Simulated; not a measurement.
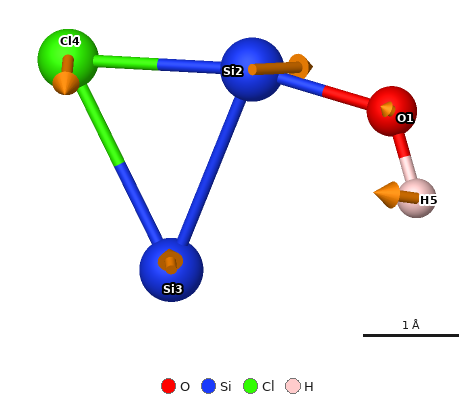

A relaxation of Si₂HOCl. The starting structure is drawn; orange arrows show the displacements, at their true length. The two geometries are superimposed by the best rigid fit.

A ball-and-stick model, seen at a tilt.

It is one of the separated reactants of a reaction.

Method: RKS PBE-D4/def2-SVP. Set-up: force threshold 0.03 eV/Å; at most 250 steps.

**What happened in the run?**

The atom that moves furthest after the best rigid fit is Si2 (1.00 Å). Largest moves by element: Si 1.00 Å, Cl 0.75 Å, H 0.56 Å, O 0.16 Å. Some distances before and after: Si2–Cl4 2.130 → 2.686 Å, Si3–Cl4 2.467 → 2.187 Å, O1–Si2 1.665 → 1.703 Å, Si2–Si3 2.455 → 2.483 Å. Among the angles between lasting bonds that change: Si2–Si3–Cl4 51.3° → 69.9°, Si2–O1–H5 122.5° → 120.3°. Groups turn about Si2–Si3 by about 85°, O1–Si2 by about 25°. After 13 geometry steps the energy has fallen by 2.259 eV. Largest force component: 2.8 eV/Å at the start, 0.03 eV/Å at the end.

The run behind this (5 atoms in its input) needed 13 s of wall time on 2 threads of Intel Xeon Platinum 8488C. The command was `dft run in.yaml --threads 2 --pin off --events-out ev --progress --plain --max-ram 4352MiB`. The host was shared, so the time is rough. The program was a development build.
